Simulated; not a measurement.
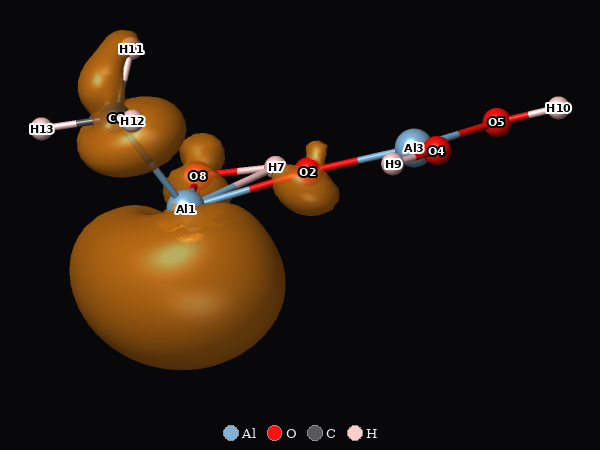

Figure 1: CH7Al2O4 (doublet). Isosurfaces of the spin density at +0.015 (orange) and −0.015 e/Å³ (purple), seen from one side.

A transition-state structure; geometry: PBE0-D4/def2-TZVP.

Theory: UKS PBE0-D4/def2-TZVPP.

```xyz
14

Al   -0.5956   -1.2964    0.7772
O     0.5129    0.1822    0.4629
Al    0.7757    1.8371    0.2054
O    -0.4949    2.9349    0.0610
O     2.3750    2.3556    0.1157
C    -1.7543   -1.6429   -0.7734
H     1.2317   -0.7643    0.4921
O     1.1256   -2.0087    0.5626
H    -1.4202    2.7008    0.0924
H     2.6143    3.2686   -0.0307
H    -1.1671   -1.5932   -1.6969
H    -2.5627   -0.9085   -0.8425
H    -2.2180   -2.6315   -0.7190
H     1.5777   -2.4336    1.2932
```

Describe the spin distribution.

Answer. The unpaired spin (1 electron) lies mostly on Al1 (about 0.8) and C6 (about 0.1), in electrons by Hirshfeld's partition. Only one sign reaches the isovalue.

Time and hardware: the PBE0-D4/def2-TZVPP run behind this (14 atoms in its input) took 4.8 s of wall time on one NVIDIA H100 GPU, with 4 threads of AMD EPYC 7R13. The host and GPU were shared, and the program was a development build.
